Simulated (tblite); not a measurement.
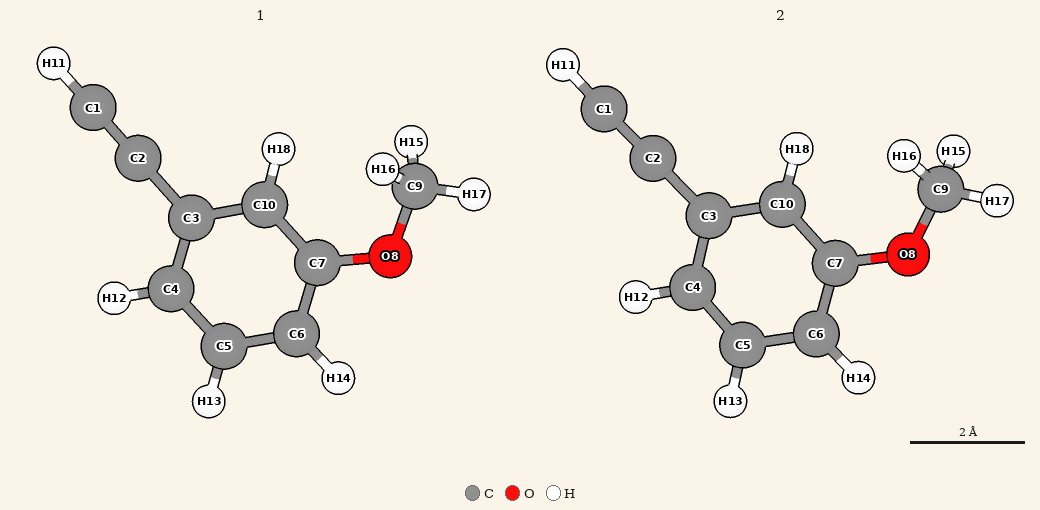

Two geometries of C₉H₈O, drawn at one scale. One is the start of a relaxation, the other its converged end. A ball-and-stick model, seen at a tilt.

Level of theory: GFN2-xTB geometry optimisation, gas phase (tblite 0.8.0). 

Question: Which of the two is the end point?

Answer: Structure 1 is the relaxed one. H15 moves most after the best rigid fit: 0.43 Å. Largest moves by element: H 0.43 Å, C 0.16 Å, O 0.05 Å. Some distances before and after: C9–H17 1.129 → 1.089 Å, C4–C5 1.350 → 1.384 Å, C1–C2 1.230 → 1.200 Å, C9–H15 1.118 → 1.095 Å. Bond angles that change, for instance: C7–O8–C9 127.3° → 118.6°, O8–C9–H17 112.5° → 105.7°, O8–C9–H15 106.5° → 111.6°. The energy falls by 34.8 kJ/mol in 67 geometry steps.

The GFN2-xTB geometry optimisation behind this (18 atoms in its input) took 1.3 s (wall time) on one thread of Intel Xeon at 2.5 GHz, with a peak memory of 0.18 GiB. The host was shared, so the time is rough.
